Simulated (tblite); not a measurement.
C5H12S2Si: geometry relaxation (part 2 of 3)

The same run, continued: C5H12S2Si; GFN2-xTB geometry optimisation, gas phase (tblite 0.8.0). It belongs to a series of runs on one base structure; here: constitutional isomer.

Geometry of the input (Å):
```
C  -2.0606  1.6763  -0.2912
C  -0.8062  0.8943  -0.3913
C  -1.0283  -0.6094  -0.2414
C  -0.0040  -1.2976  0.5810
C  1.1149  -1.9237  -0.2079
S  1.9116  -0.7809  -1.3610
Si 2.3684  0.9929  -0.2009
S  0.4918  1.5040  0.7382
H  -1.8408  2.6327  0.2120
H  -2.7979  1.0481  0.2816
H  -2.4799  1.8085  -1.3208
H  -0.4097  1.0365  -1.4212
H  -1.1677  -1.1064  -1.2211
H  -2.0235  -0.6900  0.2674
H  0.3711  -0.6716  1.4407
H  -0.5128  -2.1693  1.1014
H  0.7940  -2.8356  -0.7535
H  1.8945  -2.2253  0.5274
H  3.2985  0.6475  0.8808
H  2.8814  2.0798  -1.0327
```

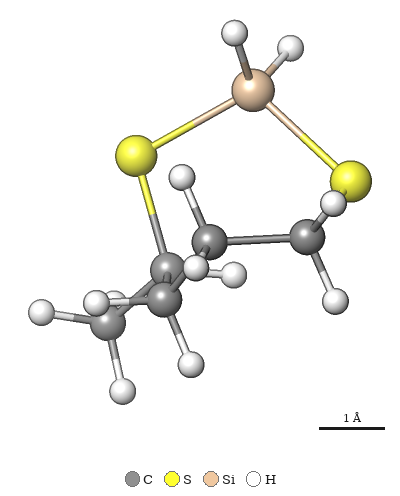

Figure 1. The geometry at step 77 of the log (ball-and-stick view, seen at a tilt).

**Trajectory as extended XYZ, continued**
```
20
Properties=species:S:1:pos:R:3:forces:R:3 step=43 energy=-683.08397
C    -2.0205    1.6976   -0.4231    0.0070  -0.0270  -0.0350
C    -0.7533    0.8610   -0.3896   -0.0240  -0.0940   0.0050
C    -1.0819   -0.6095   -0.0904   -0.0040  -0.0300  -0.0020
C     0.0126   -1.4437    0.5794   -0.0180   0.0310  -0.0590
C     1.1582   -1.8892   -0.3184    0.0070  -0.0330  -0.0130
S     1.9458   -0.6061   -1.3625   -0.0100   0.0050  -0.0010
Si    2.2668    1.0134    0.0030   -0.0060   0.0660   0.0210
S     0.3882    1.6064    0.8595    0.0780   0.0300   0.0070
H    -1.7929    2.7172   -0.7227   -0.0220   0.0080   0.0030
H    -2.4845    1.7201    0.5602    0.0040   0.0100   0.0060
H    -2.7217    1.2641   -1.1334   -0.0220   0.0390  -0.0230
H    -0.2363    0.9489   -1.3472   -0.0280  -0.0390   0.0150
H    -1.3632   -1.0831   -1.0364   -0.0130   0.0280   0.0550
H    -1.9530   -0.6310    0.5709    0.0370   0.0140  -0.0190
H     0.4080   -0.8903    1.4347   -0.0110  -0.0250  -0.0110
H    -0.4526   -2.3567    0.9644    0.0420   0.0270   0.0200
H     0.8299   -2.6336   -1.0419   -0.0870  -0.0070  -0.0260
H     1.9472   -2.3293    0.2892    0.0650  -0.0340   0.0230
H     3.1524    0.6010    1.0792   -0.0570   0.0310  -0.0080
H     2.7456    2.0535   -0.8879    0.0620  -0.0010   0.0430
20
Properties=species:S:1:pos:R:3:forces:R:3 step=48 energy=-683.09150
C    -2.0196    1.6922   -0.4397   -0.0080   0.0200   0.0300
C    -0.7568    0.8468   -0.3881   -0.0070   0.0560  -0.0330
C    -1.0883   -0.6141   -0.0693    0.0090  -0.0050  -0.0040
C     0.0184   -1.4454    0.5771    0.0290  -0.0360   0.0410
C     1.1557   -1.8844   -0.3365   -0.0240  -0.0010  -0.0010
S     1.9596   -0.5924   -1.3601    0.0170   0.0660   0.0150
Si    2.2760    1.0280    0.0136   -0.0070  -0.0530  -0.0030
S     0.3931    1.6090    0.8511   -0.0860   0.0450   0.0050
H    -1.8016    2.6938   -0.8035    0.0360  -0.0230   0.0160
H    -2.4515    1.7795    0.5555   -0.0160  -0.0250  -0.0260
H    -2.7483    1.2314   -1.1046    0.0140   0.0000   0.0030
H    -0.2399    0.9147   -1.3447    0.0270  -0.0190  -0.0460
H    -1.3898   -1.0946   -1.0015   -0.0550  -0.0040  -0.0610
H    -1.9473   -0.6197    0.6042    0.0070  -0.0320   0.0670
H     0.4069   -0.9017    1.4398    0.0810   0.0110  -0.0040
H    -0.4328   -2.3666    0.9560   -0.0100  -0.0130   0.0330
H     0.7917   -2.5992   -1.0752    0.0200   0.0040   0.0040
H     1.9482   -2.3546    0.2504   -0.0690   0.0040  -0.0350
H     3.1374    0.6062    1.1032   -0.0170   0.0050   0.0170
H     2.7838    2.0819   -0.8403    0.0590   0.0010  -0.0190
20
Properties=species:S:1:pos:R:3:forces:R:3 step=53 energy=-683.09953
C    -2.0219    1.6916   -0.4543    0.0220  -0.0450  -0.0400
C    -0.7644    0.8374   -0.3958    0.0130  -0.0380   0.0270
C    -1.0916   -0.6215   -0.0486   -0.0170   0.0230   0.0370
C     0.0304   -1.4518    0.5825   -0.0130   0.0410  -0.0500
C     1.1479   -1.8765   -0.3581    0.0010   0.0080  -0.0380
S     1.9726   -0.5666   -1.3517   -0.0340  -0.0600   0.0030
Si    2.2738    1.0441    0.0297   -0.0150   0.0530   0.0360
S     0.3730    1.6309    0.8357    0.0420  -0.0130  -0.0700
H    -1.7927    2.6726   -0.8621    0.0080   0.0170   0.0200
H    -2.4352    1.8231    0.5435    0.0010  -0.0320  -0.0110
H    -2.7695    1.2175   -1.0862   -0.0070  -0.0200  -0.0290
H    -0.2443    0.8747   -1.3554   -0.0240   0.0410   0.0370
H    -1.4255   -1.1011   -0.9755    0.0190  -0.0080   0.1020
H    -1.9284   -0.6243    0.6538   -0.0030   0.0180   0.0100
H     0.4407   -0.9146    1.4417   -0.0050   0.0160  -0.0580
H    -0.4105   -2.3805    0.9614    0.0100   0.0620   0.0150
H     0.7593   -2.5637   -1.1086    0.0280   0.0090  -0.0690
H     1.9352   -2.3821    0.2015    0.0080   0.0000   0.0050
H     3.1026    0.6137    1.1405   -0.0030  -0.0100   0.0300
H     2.8434    2.0876   -0.8068   -0.0300  -0.0630   0.0410
20
Properties=species:S:1:pos:R:3:forces:R:3 step=57 energy=-683.10714
C    -2.0221    1.6819   -0.4759   -0.0280   0.0130   0.0330
C    -0.7713    0.8220   -0.4001   -0.0090   0.0570   0.0040
C    -1.1004   -0.6237   -0.0178    0.0430   0.0130   0.0120
C     0.0410   -1.4481    0.5775    0.0370  -0.0310   0.0080
C     1.1357   -1.8717   -0.3904    0.0120  -0.0160   0.0060
S     1.9805   -0.5511   -1.3453    0.0450   0.0540  -0.0180
Si    2.2729    1.0573    0.0499    0.0410  -0.1320   0.0060
S     0.3649    1.6535    0.8030   -0.0400   0.0470   0.0820
H    -1.7831    2.6506   -0.9085   -0.0370  -0.0190  -0.0200
H    -2.4201    1.8495    0.5225   -0.0180  -0.0360   0.0130
H    -2.7863    1.1954   -1.0771    0.0190   0.0000  -0.0710
H    -0.2499    0.8480   -1.3574   -0.0160  -0.0460  -0.0270
H    -1.4628   -1.1158   -0.9243   -0.0310  -0.0270   0.0230
H    -1.9126   -0.6211    0.7128    0.0020   0.0770   0.0050
H     0.4766   -0.9142    1.4259    0.0120   0.0590  -0.0540
H    -0.3874   -2.3727    0.9760   -0.0010  -0.0150  -0.0030
H     0.7367   -2.5292   -1.1640   -0.0110   0.0350   0.0110
H     1.9172   -2.4073    0.1511   -0.0060   0.0000  -0.0140
H     3.0644    0.6235    1.1859    0.0110  -0.0440   0.0360
H     2.9009    2.0838   -0.7565   -0.0230   0.0100  -0.0360
20
Properties=species:S:1:pos:R:3:forces:R:3 step=62 energy=-683.11856
C    -2.0330    1.6675   -0.5024    0.0340  -0.0140  -0.0320
C    -0.7809    0.8134   -0.4043    0.0410  -0.0300  -0.0220
C    -1.1026   -0.6188    0.0289   -0.0410   0.0110  -0.0150
C     0.0649   -1.4417    0.5708   -0.0010   0.0490  -0.0050
C     1.1239   -1.8594   -0.4382    0.0150   0.0160  -0.0070
S     2.0077   -0.5212   -1.3411   -0.0030  -0.0820   0.0200
Si    2.2803    1.0451    0.0942   -0.0400   0.0970   0.0250
S     0.3508    1.6923    0.7800    0.0350  -0.0950  -0.0870
H    -1.7849    2.6142   -0.9748   -0.0740   0.0520   0.0250
H    -2.4169    1.8667    0.4959   -0.0790  -0.0150  -0.0530
H    -2.7961    1.1661   -1.0951    0.0180  -0.0010   0.0240
H    -0.2717    0.7989   -1.3693    0.0580   0.0160   0.0320
H    -1.5231   -1.1416   -0.8360   -0.0190   0.0730  -0.0040
H    -1.8785   -0.5805    0.7992    0.0760   0.0170   0.0270
H     0.5441   -0.8907    1.3830   -0.0150  -0.0200   0.0590
H    -0.3519   -2.3631    0.9924    0.0880   0.0310   0.0020
H     0.6994   -2.4639   -1.2404   -0.0340   0.0000   0.0520
H     1.8920   -2.4396    0.0761    0.0070  -0.0130  -0.0700
H     3.0177    0.6071    1.2678   -0.0070  -0.0540  -0.0270
H     2.9537    2.0599   -0.6996   -0.0570  -0.0390   0.0560
20
Properties=species:S:1:pos:R:3:forces:R:3 step=67 energy=-683.13389
C    -2.0405    1.6509   -0.5345   -0.0630   0.0140  -0.0380
C    -0.7829    0.8046   -0.4190   -0.0250   0.0310  -0.0110
C    -1.1036   -0.6078    0.0675    0.0470   0.0150   0.0310
C     0.0939   -1.4196    0.5643    0.0130  -0.0210   0.0070
C     1.1125   -1.8476   -0.4811   -0.0080  -0.0220   0.0000
S     2.0396   -0.5132   -1.3347    0.0230   0.0160  -0.0150
Si    2.2813    1.0334    0.1350   -0.0060  -0.0810  -0.0340
S     0.3437    1.7072    0.7393   -0.0210   0.0910   0.0930
H    -1.8186    2.6075   -1.0021    0.0320  -0.0150   0.0320
H    -2.4577    1.8424    0.4535    0.0380  -0.0290  -0.0390
H    -2.7907    1.1408   -1.1333   -0.0100  -0.0570  -0.0530
H    -0.2643    0.7561   -1.3764    0.0020   0.0430  -0.0470
H    -1.5976   -1.1386   -0.7540    0.0580   0.0320   0.0620
H    -1.8162   -0.5254    0.8923    0.0170  -0.0370   0.0130
H     0.6030   -0.8546    1.3502   -0.0240  -0.0350   0.0210
H    -0.2855   -2.3377    1.0217   -0.0170  -0.0130   0.0030
H     0.6451   -2.4128   -1.2878   -0.0450   0.0510  -0.0010
H     1.8709   -2.4803   -0.0173   -0.0190  -0.0030   0.0280
H     2.9689    0.5696    1.3308   -0.0120  -0.0420  -0.0500
H     2.9935    2.0356   -0.6272    0.0220   0.0620  -0.0030
20
Properties=species:S:1:pos:R:3:forces:R:3 step=72 energy=-683.14303
C    -2.0534    1.6354   -0.5635    0.0750  -0.0350   0.0450
C    -0.7833    0.8093   -0.4275    0.0320  -0.0080   0.0500
C    -1.0915   -0.5925    0.0976    0.0230  -0.0040   0.0130
C     0.1118   -1.4090    0.5668    0.0190  -0.0060   0.0280
C     1.1028   -1.8367   -0.5036   -0.0070  -0.0040   0.0310
S     2.0652   -0.5125   -1.3370   -0.0380   0.0300   0.0100
Si    2.2796    1.0195    0.1496   -0.0140   0.0340  -0.0140
S     0.3409    1.7283    0.7321   -0.0260   0.0190  -0.0680
H    -1.8321    2.5958   -1.0190   -0.0100   0.0040  -0.0720
H    -2.4753    1.8243    0.4200   -0.0460  -0.0300   0.0410
H    -2.7885    1.1049   -1.1652    0.0310   0.0270  -0.0450
H    -0.2652    0.7508   -1.3884   -0.0090   0.0130   0.0730
H    -1.6196   -1.1323   -0.6920    0.0210  -0.0270  -0.0330
H    -1.7720   -0.5011    0.9473   -0.0120   0.0430   0.0170
H     0.6322   -0.8487    1.3472    0.0350  -0.0160   0.0270
H    -0.2577   -2.3277    1.0332   -0.0370   0.0040  -0.0360
H     0.5968   -2.3597   -1.3151    0.0130   0.0010  -0.0040
H     1.8475   -2.5006   -0.0616   -0.0280  -0.0330  -0.0280
H     2.9480    0.5252    1.3456   -0.0260  -0.0190  -0.0520
H     3.0087    2.0379   -0.5792    0.0060   0.0080   0.0170
20
Properties=species:S:1:pos:R:3:forces:R:3 step=77 energy=-683.15143
C    -2.0590    1.6175   -0.5867   -0.0350   0.0220  -0.0040
C    -0.7815    0.8110   -0.4211   -0.0050   0.0060  -0.0180
C    -1.0721   -0.5795    0.1394   -0.0220   0.0170   0.0050
C     0.1391   -1.4013    0.5785   -0.0220  -0.0010  -0.0130
C     1.0910   -1.8298   -0.5253   -0.0080   0.0060  -0.0220
S     2.0736   -0.5043   -1.3373   -0.0450  -0.0050   0.0000
Si    2.2641    1.0208    0.1574    0.0110   0.0360   0.0130
S     0.3321    1.7751    0.7010    0.0340   0.0120   0.0060
H    -1.8425    2.5840   -1.0369    0.0140  -0.0190   0.0410
H    -2.5166    1.7845    0.3864   -0.0270   0.0130  -0.0300
H    -2.7675    1.0923   -1.2256    0.0430  -0.0380   0.0200
H    -0.2669    0.7435   -1.3803    0.0410  -0.0560  -0.0070
H    -1.6296   -1.1298   -0.6246    0.0230  -0.0060   0.0210
H    -1.7195   -0.4678    1.0131   -0.0240   0.0270  -0.0190
H     0.6849   -0.8508    1.3499    0.0040  -0.0450  -0.0040
H    -0.2340   -2.3197    1.0418   -0.0040  -0.0010   0.0110
H     0.5492   -2.3052   -1.3435   -0.0020   0.0030   0.0100
H     1.8171   -2.5409   -0.1282    0.0090   0.0230  -0.0150
H     2.8886    0.4799    1.3541    0.0150  -0.0090   0.0110
H     3.0443    2.0313   -0.5250   -0.0010   0.0160  -0.0080
20
Properties=species:S:1:pos:R:3:forces:R:3 step=81 energy=-683.15400
C    -2.0611    1.6097   -0.5944    0.0380  -0.0270  -0.0170
C    -0.7797    0.8101   -0.4221    0.0280   0.0020   0.0230
C    -1.0710   -0.5725    0.1542    0.0120   0.0000   0.0080
C     0.1414   -1.3984    0.5803   -0.0020  -0.0200   0.0240
C     1.0814   -1.8226   -0.5355   -0.0160  -0.0050   0.0090
S     2.0706   -0.4960   -1.3364   -0.0110   0.0280  -0.0130
Si    2.2694    1.0263    0.1643    0.0050  -0.0080   0.0000
S     0.3360    1.7862    0.6918   -0.0010   0.0000   0.0020
H    -1.8446    2.5717   -1.0503   -0.0100   0.0250   0.0080
H    -2.5301    1.7821    0.3725    0.0130  -0.0040  -0.0290
H    -2.7553    1.0670   -1.2322   -0.0140  -0.0070  -0.0140
H    -0.2602    0.7266   -1.3791   -0.0100  -0.0110   0.0230
H    -1.6336   -1.1331   -0.5977   -0.0150   0.0200  -0.0010
H    -1.7116   -0.4468    1.0308   -0.0060  -0.0040  -0.0010
H     0.7006   -0.8611    1.3500   -0.0020   0.0120   0.0120
H    -0.2317   -2.3158    1.0444   -0.0080  -0.0330  -0.0010
H     0.5287   -2.2822   -1.3549   -0.0010  -0.0020  -0.0050
H     1.8033   -2.5461   -0.1524    0.0020   0.0340  -0.0200
H     2.8868    0.4610    1.3552    0.0040   0.0180   0.0000
H     3.0555    2.0446   -0.5013   -0.0060  -0.0170  -0.0070
20
Properties=species:S:1:pos:R:3:forces:R:3 step=86 energy=-683.15549
C    -2.0565    1.6055   -0.6014   -0.0170   0.0080   0.0000
C    -0.7741    0.8104   -0.4159   -0.0070   0.0090  -0.0100
C    -1.0674   -0.5703    0.1643   -0.0210   0.0110   0.0010
C     0.1425   -1.4026    0.5858   -0.0080   0.0060  -0.0090
C     1.0754   -1.8199   -0.5388    0.0120   0.0130  -0.0070
S     2.0586   -0.4868   -1.3407   -0.0190  -0.0070  -0.0100
Si    2.2677    1.0270    0.1655   -0.0100   0.0160   0.0010
S     0.3371    1.7948    0.6924    0.0040  -0.0170   0.0000
H    -1.8444    2.5750   -1.0463    0.0110  -0.0370  -0.0160
H    -2.5375    1.7742    0.3597    0.0060  -0.0190   0.0060
H    -2.7446    1.0608   -1.2463    0.0290   0.0240  -0.0060
H    -0.2559    0.7182   -1.3720    0.0200   0.0070   0.0080
H    -1.6341   -1.1256   -0.5885   -0.0120  -0.0020   0.0030
H    -1.7099   -0.4400    1.0385    0.0090  -0.0170   0.0250
H     0.7082   -0.8689    1.3538   -0.0220  -0.0070   0.0120
H    -0.2322   -2.3230    1.0447    0.0090   0.0030  -0.0040
H     0.5206   -2.2791   -1.3571   -0.0080   0.0090   0.0010
H     1.8051   -2.5397   -0.1663    0.0060   0.0050   0.0030
H     2.8781    0.4603    1.3582    0.0210   0.0060   0.0050
H     3.0579    2.0403   -0.5023   -0.0010  -0.0100  -0.0020
20
Properties=species:S:1:pos:R:3:forces:R:3 step=91 energy=-683.15672
C    -2.0526    1.6006   -0.6081    0.0070  -0.0030  -0.0030
C    -0.7703    0.8103   -0.4116   -0.0020  -0.0160   0.0080
C    -1.0694   -0.5669    0.1735   -0.0010  -0.0170  -0.0010
C     0.1401   -1.4033    0.5876    0.0020  -0.0010  -0.0030
C     1.0700   -1.8125   -0.5430   -0.0020   0.0000   0.0030
S     2.0444   -0.4758   -1.3475    0.0040   0.0020   0.0080
Si    2.2670    1.0281    0.1684    0.0040  -0.0020  -0.0020
S     0.3379    1.7953    0.6981   -0.0010  -0.0030   0.0170
H    -1.8414    2.5674   -1.0566    0.0140   0.0100   0.0090
H    -2.5392    1.7630    0.3510   -0.0170   0.0160  -0.0130
H    -2.7297    1.0526   -1.2601   -0.0110  -0.0010  -0.0070
H    -0.2451    0.7133   -1.3633    0.0030   0.0010   0.0030
H    -1.6426   -1.1180   -0.5776   -0.0100  -0.0130   0.0170
H    -1.7051   -0.4367    1.0533    0.0090   0.0040  -0.0030
H     0.7045   -0.8766    1.3616   -0.0030   0.0060  -0.0080
H    -0.2320   -2.3274    1.0411   -0.0050  -0.0010  -0.0140
H     0.5102   -2.2709   -1.3588    0.0080   0.0080   0.0070
H     1.8048   -2.5305   -0.1765   -0.0030   0.0000   0.0000
H     2.8865    0.4586    1.3564   -0.0010   0.0060  -0.0150
H     3.0569    2.0402   -0.5007    0.0040   0.0030  -0.0050
20
Properties=species:S:1:pos:R:3:forces:R:3 step=96 energy=-683.15739
C    -2.0511    1.5966   -0.6167    0.0010   0.0040  -0.0020
C    -0.7714    0.8047   -0.4079   -0.0030   0.0050   0.0000
C    -1.0708   -0.5685    0.1848   -0.0040   0.0060   0.0070
C     0.1423   -1.4040    0.5878   -0.0050  -0.0060   0.0000
C     1.0664   -1.8051   -0.5495    0.0040   0.0000  -0.0030
S     2.0426   -0.4668   -1.3478    0.0170  -0.0040  -0.0010
Si    2.2679    1.0311    0.1726   -0.0080   0.0050  -0.0050
S     0.3360    1.7938    0.7016   -0.0070  -0.0060   0.0020
H    -1.8319    2.5611   -1.0669    0.0050   0.0030   0.0000
H    -2.5478    1.7673    0.3358    0.0000   0.0010  -0.0010
H    -2.7253    1.0474   -1.2715    0.0080   0.0090  -0.0050
H    -0.2416    0.7041   -1.3569   -0.0050  -0.0080   0.0050
H    -1.6572   -1.1235   -0.5528   -0.0010   0.0000  -0.0060
H    -1.6932   -0.4313    1.0722   -0.0070   0.0070   0.0140
H     0.7082   -0.8790    1.3617    0.0010  -0.0090  -0.0010
H    -0.2275   -2.3319    1.0343    0.0040  -0.0060   0.0130
H     0.4998   -2.2531   -1.3655    0.0030  -0.0080  -0.0150
H     1.8000   -2.5294   -0.1936    0.0000  -0.0030   0.0040
H     2.8837    0.4589    1.3604    0.0050   0.0000  -0.0060
H     3.0657    2.0381   -0.4951   -0.0090   0.0100   0.0010
20
Properties=species:S:1:pos:R:3:forces:R:3 step=100 energy=-683.15778
C    -2.0490    1.5982   -0.6187    0.0070   0.0000   0.0100
C    -0.7724    0.8039   -0.4038    0.0090   0.0000   0.0010
C    -1.0739   -0.5693    0.1877    0.0060   0.0030  -0.0020
C     0.1398   -1.4063    0.5875    0.0000   0.0000   0.0020
C     1.0665   -1.8043   -0.5497   -0.0100  -0.0260   0.0060
S     2.0434   -0.4671   -1.3482    0.0020   0.0070  -0.0070
Si    2.2645    1.0342    0.1692    0.0090  -0.0020   0.0060
S     0.3334    1.7893    0.7106    0.0000  -0.0050  -0.0080
H    -1.8240    2.5642   -1.0626   -0.0030   0.0020  -0.0020
H    -2.5528    1.7646    0.3308   -0.0030   0.0060   0.0010
H    -2.7182    1.0521   -1.2807   -0.0010   0.0090  -0.0130
H    -0.2394    0.7018   -1.3504    0.0020  -0.0040  -0.0070
H    -1.6601   -1.1229   -0.5517   -0.0090   0.0080   0.0190
H    -1.6936   -0.4289    1.0771   -0.0080  -0.0190  -0.0070
H     0.7048   -0.8833    1.3631    0.0110   0.0010   0.0010
H    -0.2279   -2.3355    1.0335   -0.0020  -0.0010  -0.0020
H     0.5038   -2.2569   -1.3667    0.0030   0.0080  -0.0010
H     1.8009   -2.5264   -0.1908   -0.0010  -0.0040   0.0040
H     2.8897    0.4614    1.3518    0.0010   0.0020   0.0030
H     3.0595    2.0418   -0.5009   -0.0140   0.0150  -0.0020
20
Properties=species:S:1:pos:R:3:forces:R:3 step=105 energy=-683.15816
C    -2.0465    1.5989   -0.6212    0.0010   0.0010  -0.0090
C    -0.7722    0.8017   -0.4006   -0.0040   0.0020  -0.0030
C    -1.0754   -0.5699    0.1931   -0.0020   0.0000   0.0000
C     0.1392   -1.4083    0.5877    0.0020  -0.0020  -0.0020
C     1.0650   -1.8057   -0.5507    0.0110   0.0120   0.0000
S     2.0442   -0.4670   -1.3485   -0.0080  -0.0020   0.0070
Si    2.2648    1.0360    0.1678    0.0000  -0.0010  -0.0010
S     0.3328    1.7849    0.7152    0.0050   0.0070  -0.0030
H    -1.8170    2.5666   -1.0590    0.0090   0.0090   0.0030
H    -2.5600    1.7626    0.3235    0.0060  -0.0050   0.0010
H    -2.7099    1.0594   -1.2946   -0.0010  -0.0020   0.0020
H    -0.2374    0.6965   -1.3464   -0.0040  -0.0010   0.0040
H    -1.6690   -1.1214   -0.5410    0.0010  -0.0130  -0.0150
H    -1.6930   -0.4305    1.0839    0.0060   0.0020   0.0130
H     0.7077   -0.8868    1.3622   -0.0020  -0.0030  -0.0020
H    -0.2276   -2.3383    1.0331   -0.0020   0.0010   0.0000
H     0.5046   -2.2552   -1.3705   -0.0080  -0.0040   0.0050
H     1.7999   -2.5269   -0.1912   -0.0040  -0.0100  -0.0050
H     2.8941    0.4640    1.3481    0.0050   0.0030   0.0080
H     3.0507    2.0500   -0.5037   -0.0100   0.0060  -0.0020
```

The GFN2-xTB geometry optimisation behind this (20 atoms in its input) took 2 s on one thread of Arm Neoverse N1, with a peak memory of 0.18 GiB. The host was shared with other jobs, which can slow a run.
